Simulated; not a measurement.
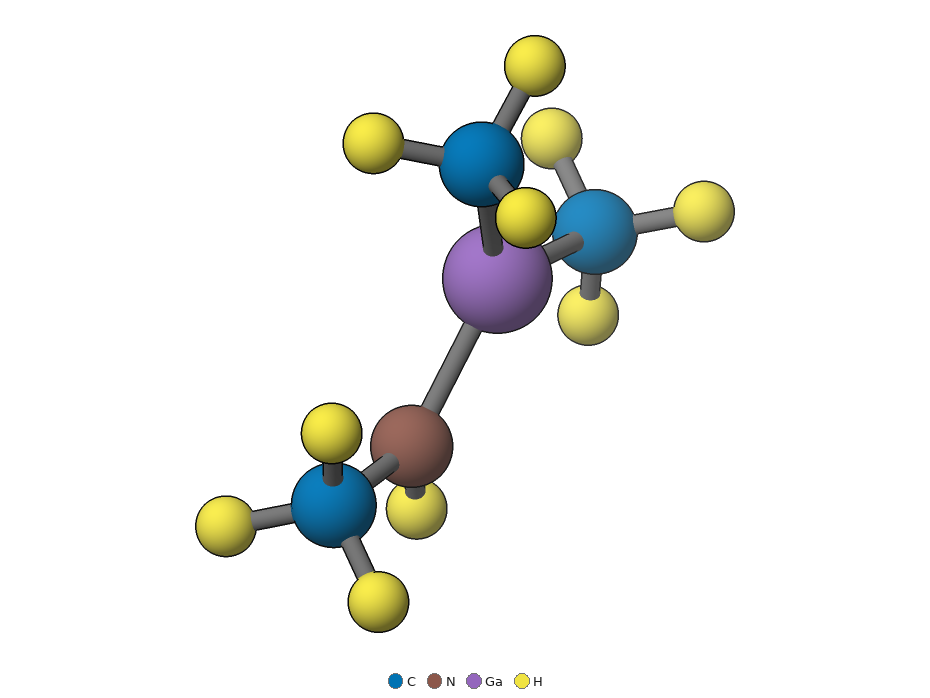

The geometry was computed by an optimisation with PBE0-D4/def2-TZVP.

Give the structural formula.

SMILES: C[NH][Ga]([CH3])[CH3]

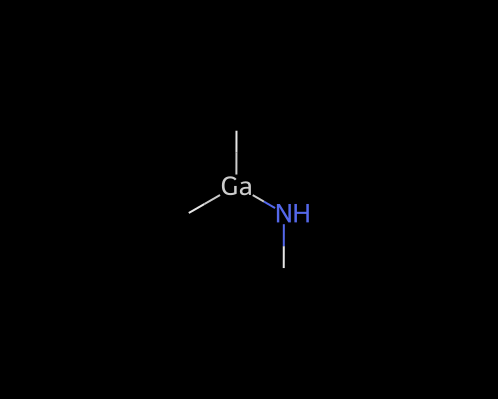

Run time: a run of the PBE0-D4/def2-TZVP relaxation behind this took 69 s (wall time) on one NVIDIA H100 GPU, with 2 threads of AMD EPYC 7R13. Shared host and GPU; development build.
